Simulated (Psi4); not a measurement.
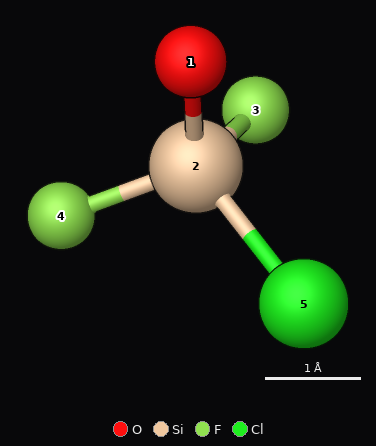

Figure 1. The structure as given in the input (ball-and-stick view, seen at a tilt; atoms are numbered from 1 in the order of the input).

Run report: SiClOF2, single-point calculation

System: SiClOF2, multiplicity 2, SMILES [O][Si](F)(F)Cl.
Method: wB97X/def2-SVP, UKS (Psi4 1.11).

The geometry comes from this level: PBE0-D4/def2-TZVP.

**The input (input.dat)**
```
memory 2200 MB

molecule molecule1 {
  0 2
  O
  Si 1 R2
  F 2 R3 1 A3
  F 2 R4 3 A4 1 D4
  Cl 2 R5 4 A5 3 D5

  R2 = 1.641182
  R3 = 1.569163
  A3 = 112.25019
  R4 = 1.568974
  A4 = 106.34931
  D4 = 123.1188
  R5 = 2.00531
  A5 = 111.69319
  D5 = -122.08272
  units angstrom
  symmetry c1
}

set basis def2-SVP
set reference uks
set puream true
set e_convergence 1e-09
set d_convergence 1e-08
set scf_type pk
set dft_radial_points 99
set dft_spherical_points 590
set maxiter 100

e, wfn = energy('wb97x', return_wfn=True)
print_variables()
```

Run on 1 thread of AMD EPYC (Zen 3), 32 GiB of memory available, shared host.

Command:
```bash
psi4 -i input.dat -o output.dat -n 1
```

**The program's output**
```
Psi4 1.11 release

   => Loading Basis Set <=

    Name: DEF2-SVP
    Role: ORBITAL
    Keyword: BASIS

         ---------------------------------------------------------
                                   SCF
                              UKS Reference
                        1 Threads,   2098 MiB Core
         ---------------------------------------------------------

  ==> Geometry <==

    Molecular point group: c1
    Full point group: C1

    Geometry (in Angstrom), charge = 0, multiplicity = 2:

       Center              X                  Y                   Z               Mass
    ------------   -----------------  -----------------  -----------------  -----------------
         O           -0.300999032304    -0.174631377321    -1.742122260169    15.994914619570
         SI          -0.300999032304    -0.174631377321    -0.100940260169    27.976926534650
         F           -0.300999032304    -1.626953320905     0.493225956267    18.998403162730
         F           -1.561939857743     0.545611144129     0.493162725609    18.998403162730
         CL           1.390618850979     0.807079319188     0.341712246227    34.968852682000

  Running in c1 symmetry.

  Rotational constants: A =      0.13944  B =      0.08390  C =      0.08347 [cm^-1]
  Rotational constants: A =   4180.16042  B =   2515.11535  C =   2502.42013 [MHz]
  Nuclear repulsion =  309.297084517548797

  Charge       = 0
  Multiplicity = 2
  Electrons    = 57
  Nalpha       = 29
  Nbeta        = 28

  ==> Algorithm <==

  SCF Algorithm Type is PK.
  DIIS enabled.
  MOM disabled.
  Fractional occupation disabled.
  Guess Type is SAD.
  Energy threshold   = 1.00e-09
  Density threshold  = 1.00e-08
  Integral threshold = 1.00e-12

  ==> Primary Basis <==

  Basis Set: DEF2-SVP
    Blend: DEF2-SVP
    Number of shells: 34
    Number of basis functions: 78
    Number of Cartesian functions: 83
    Spherical Harmonics?: true
    Max angular momentum: 2

  ==> DFT Potential <==

   => LibXC <=

    Version 7.1.2

   => Composite Functional: WB97X <=

    wB97X Hyb-GGA Exchange-Correlation Functional

    Deriv               =              1
    GGA                 =           TRUE
    Meta                =          FALSE

    Exchange Hybrid     =           TRUE
    MP2 Hybrid          =          FALSE

   => Exchange-Correlation Functionals <=

    1.0000   wB97X range-separated functional

   => Exact (HF) Exchange <=

    0.8423            HF,LR [omega = 0.3000]
    0.1577               HF

   => LibXC Density Thresholds  <==

    XC_HYB_GGA_XC_WB97X:  1.00E-14

   => Molecular Quadrature <=

    Radial Scheme          =       TREUTLER
    Pruning Scheme         =           NONE
    Nuclear Scheme         =       TREUTLER

    Blocking Scheme        =         OCTREE
    BS radius alpha        =              1
    Pruning alpha          =              1
    Radial Points          =             99
    Spherical Points       =            590
    Total Points           =         277245
    Total Blocks           =           2083
    Max Points             =            256
    Max Functions          =             75
    Weights Tolerance      =       1.00E-15

  ==> Integral Setup <==

  Using in-core PK algorithm.
   Calculation information:
      Number of atoms:                   5
      Number of AO shells:              34
      Number of primitives:             72
      Number of atomic orbitals:        83
      Number of basis functions:        78

      Integral cutoff                 1.00e-12
      Number of threads:                 1

  Performing in-core PK
  Using 14243463 doubles for integral storage.
  We computed 148202 shell quartets total.
  Whereas there are 177310 unique shell quartets.

  Computing range-separated integrals for PK
  We computed 148202 wK shell quartets total.
  Whereas there are 177310 wK unique shell quartets.

  ==> DiskJK: Disk-Based J/K Matrices <==

    J tasked:                  Yes
    K tasked:                  Yes
    wK tasked:                 Yes
    Omega:               3.000E-01
    Memory [MiB]:             1106
    Schwarz Cutoff:          1E-12

  Cached 100.0% of DFT collocation blocks in 0.456 [GiB].

  Minimum eigenvalue in the overlap matrix is 2.2532709136E-02.
  Reciprocal condition number of the overlap matrix is 6.4243402070E-03.
    Using symmetric orthogonalization.

  ==> Pre-Iterations <==

  SCF Guess: Superposition of Atomic Densities via on-the-fly atomic UHF (no occupation information).

   -------------------------
    Irrep   Nso     Nmo
   -------------------------
     A         78      78
   -------------------------
    Total      78      78
   -------------------------

  ==> Iterations <==

                        Total Energy        Delta E     RMS |[F,P]|

   @UKS iter SAD: -1023.50388094475477   -1.02350e+03   0.00000e+00
   @UKS iter   1: -1023.83916621102890   -3.35285e-01   1.05688e-02 DIIS/ADIIS
   @UKS iter   2: -1023.54562160059288    2.93545e-01   1.58190e-02 DIIS/ADIIS
   @UKS iter   3: -1024.17583957486818   -6.30218e-01   2.00760e-03 DIIS/ADIIS
   @UKS iter   4: -1024.19132605958589   -1.54865e-02   1.38071e-03 DIIS/ADIIS
   @UKS iter   5: -1024.19926363015611   -7.93757e-03   4.75723e-04 DIIS/ADIIS
   @UKS iter   6: -1024.20335299540807   -4.08937e-03   1.59745e-04 DIIS/ADIIS
   @UKS iter   7: -1024.20388107777239   -5.28082e-04   8.98209e-05 DIIS
   @UKS iter   8: -1024.20399666550816   -1.15588e-04   6.49395e-05 DIIS
   @UKS iter   9: -1024.20407285171973   -7.61862e-05   3.29689e-05 DIIS
   @UKS iter  10: -1024.20411568450709   -4.28328e-05   1.98399e-05 DIIS
   @UKS iter  11: -1024.20413766164552   -2.19771e-05   6.88319e-06 DIIS
   @UKS iter  12: -1024.20413960538258   -1.94374e-06   1.81017e-06 DIIS
   @UKS iter  13: -1024.20413964734007   -4.19575e-08   6.52177e-07 DIIS
   @UKS iter  14: -1024.20413964923955   -1.89948e-09   3.90395e-07 DIIS
   @UKS iter  15: -1024.20413964987733   -6.37783e-10   7.26941e-08 DIIS
   @UKS iter  16: -1024.20413964993281   -5.54792e-11   2.36453e-08 DIIS
   @UKS iter  17: -1024.20413964993827   -5.45697e-12   8.23549e-09 DIIS
  Energy and wave function converged.

  ==> Post-Iterations <==

   Electrons on quadrature grid:
      Nalpha   =   28.9999980887 ; deviation = -1.911e-06
      Nbeta    =   27.9999980859 ; deviation = -1.914e-06
      Ntotal   =   56.9999961747 ; deviation = -3.825e-06

   @Spin Contamination Metric:   3.077191357E-03
   @S^2 Expected:                7.500000000E-01
   @S^2 Observed:                7.530771914E-01
   @S   Expected:                5.000000000E-01
   @S   Observed:                5.000000000E-01

    Orbital Energies [Eh]
    ---------------------

    Alpha Occupied:

       1A   -101.511127     2A    -66.269266     3A    -24.778155
       4A    -24.778085     5A    -19.297348     6A     -9.585817
       7A     -7.351874     8A     -7.345304     9A     -7.344452
      10A     -5.526265    11A     -3.887002    12A     -3.886859
      13A     -3.885740    14A     -1.348785    15A     -1.324711
      16A     -1.152739    17A     -0.998313    18A     -0.707597
      19A     -0.644321    20A     -0.632652    21A     -0.619793
      22A     -0.586249    23A     -0.580789    24A     -0.565656
      25A     -0.552248    26A     -0.527378    27A     -0.501811
      28A     -0.471054    29A     -0.470322

    Alpha Virtual:

      30A      0.114263    31A      0.176744    32A      0.180913
      33A      0.202304    34A      0.259901    35A      0.445980
      36A      0.469851    37A      0.470007    38A      0.552799
      39A      0.558551    40A      0.632578    41A      0.698523
      42A      0.809411    43A      0.814498    44A      0.874638
      45A      0.884683    46A      0.891948    47A      0.944498
      48A      1.027376    49A      1.044656    50A      1.048072
      51A      1.079761    52A      1.095351    53A      1.119900
      54A      1.236701    55A      1.293022    56A      1.303302
      57A      1.320111    58A      1.365909    59A      1.418996
      60A      1.523688    61A      1.544635    62A      1.746056
      63A      1.868843    64A      2.626530    65A      2.627631
      66A      2.717265    67A      2.755034    68A      3.087827
      69A      3.116980    70A      3.125231    71A      3.140615
      72A      3.142110    73A      3.185365    74A      3.253381
      75A      3.287188    76A      3.377563    77A      3.603193
      78A      3.689765

    Beta Occupied:

       1A   -101.510688     2A    -66.269435     3A    -24.778087
       4A    -24.778017     5A    -19.280577     6A     -9.585439
       7A     -7.351220     8A     -7.344340     9A     -7.344163
      10A     -5.526453    11A     -3.887181    12A     -3.887022
      13A     -3.886050    14A     -1.348382    15A     -1.324508
      16A     -1.083116    17A     -0.992859    18A     -0.704465
      19A     -0.643821    20A     -0.623123    21A     -0.613662
      22A     -0.579432    23A     -0.564721    24A     -0.562427
      25A     -0.515852    26A     -0.483989    27A     -0.474690
      28A     -0.461500

    Beta Virtual:

      29A     -0.120649    30A      0.117698    31A      0.178684
      32A      0.184591    33A      0.220355    34A      0.264038
      35A      0.446806    36A      0.469190    37A      0.472230
      38A      0.553402    39A      0.566098    40A      0.634871
      41A      0.699870    42A      0.815660    43A      0.816879
      44A      0.881622    45A      0.885580    46A      0.904608
      47A      0.945927    48A      1.037042    49A      1.049707
      50A      1.053169    51A      1.102598    52A      1.109854
      53A      1.147678    54A      1.245735    55A      1.293521
      56A      1.303617    57A      1.326270    58A      1.368696
      59A      1.419481    60A      1.531663    61A      1.547509
      62A      1.746712    63A      1.869793    64A      2.711390
      65A      2.720076    66A      2.772174    67A      2.796702
      68A      3.102758    69A      3.117329    70A      3.125491
      71A      3.140948    72A      3.143187    73A      3.204206
      74A      3.260611    75A      3.288532    76A      3.379041
      77A      3.604473    78A      3.690193

    Final Occupation by Irrep:
              A
    DOCC [    28 ]
    SOCC [     1 ]
    NA   [    29 ]
    NB   [    28 ]

  @UKS Final Energy: -1024.20413964993827

   => Energetics <=

    Nuclear Repulsion Energy =            309.2970845175487966
    One-Electron Energy =               -2033.4823518390160189
    Two-Electron Energy =                 758.9285410595294934
    DFT Exchange-Correlation Energy =     -58.9474133880006192
    Empirical Dispersion Energy =           0.0000000000000000
    VV10 Nonlocal Energy =                  0.0000000000000000
    Total Energy =                      -1024.2041396499382699

  UHF NO Occupations:
  HONO-2 :   27  A 1.9996002
  HONO-1 :   28  A 1.9994245
  HONO-0 :   29  A 1.0000000
  LUNO+0 :   30  A 0.0005755
  LUNO+1 :   31  A 0.0003998
  LUNO+2 :   32  A 0.0003369
  LUNO+3 :   33  A 0.0002195

Computation Completed

Properties will be evaluated at   0.000000,   0.000000,   0.000000 [a0]

Properties computed using the SCF density matrix

 Multipole Moments:

 ------------------------------------------------------------------------------------
     Multipole            Electronic (a.u.)      Nuclear  (a.u.)        Total (a.u.)
 ------------------------------------------------------------------------------------

 L = 1.  Multiply by 2.5417464519 to convert [e a0] to [Debye]
 Dipole X            :         -0.3683204            0.4763844            0.1080639
 Dipole Y            :         -0.2135232            0.2766153            0.0630922
 Dipole Z            :          1.3896097           -1.2539002            0.1357095
 Magnitude           :                                                    0.1845956

 ------------------------------------------------------------------------------------

	total time  =         20 seconds =       0.33 minutes

  Variable Map:
  ----------------------------------------------------------------------------
  "CURRENT ENERGY"              =>   -1024.204139649938
  "CURRENT REFERENCE ENERGY"    =>   -1024.204139649938
  "DD SOLVATION ENERGY"         =>       0.000000000000
  "DFT FUNCTIONAL TOTAL ENERGY" =>   -1024.204139649938
  "DFT TOTAL ENERGY"            =>   -1024.204139649938
  "DFT VV10 ENERGY"             =>       0.000000000000
  "DFT XC ENERGY"               =>     -58.947413388001
  "GRID ELECTRONS ALPHA"        =>      28.999998088723
  "GRID ELECTRONS BETA"         =>      27.999998085941
  "GRID ELECTRONS TOTAL"        =>      56.999996174664
  "NUCLEAR REPULSION ENERGY"    =>     309.297084517549
  "ONE-ELECTRON ENERGY"         =>   -2033.482351839016
  "PCM POLARIZATION ENERGY"     =>       0.000000000000
  "PE ENERGY"                   =>       0.000000000000
  "SCF ITERATION ENERGY"        =>   -1024.204139649938
  "SCF ITERATIONS"              =>      17.000000000000
  "SCF TOTAL ENERGY"            =>   -1024.204139649938
  "TWO-ELECTRON ENERGY"         =>     758.928541059529
  "XC GRID RADIAL POINTS"       =>      99.000000000000
  "XC GRID SPHERICAL POINTS"    =>     590.000000000000
  "XC GRID TOTAL POINTS"        =>  277245.000000000000

  Array Variable Map:
  ----------------------------------------------------------------------------
  "CURRENT DIPOLE"              =>       0.108063940258 ... 0.135709540055 1 by 3
  "SCF DIPOLE"                  =>       0.108063940258 ... 0.135709540055 1 by 3
  "SCF TOTAL ENERGIES"          =>   -1023.503880944755 ... -1024.204139649938 1 by 18

    Psi4 run time: 0:00:20.26
```

**Key numbers**

- outcome: converged
- total energy: −1024.204140 hartree
- basis functions: 78
- ⟨S²⟩: 0.753
- dipole moment: 0.47 D
- wall time: 22 s
- peak memory: 0.79 GiB
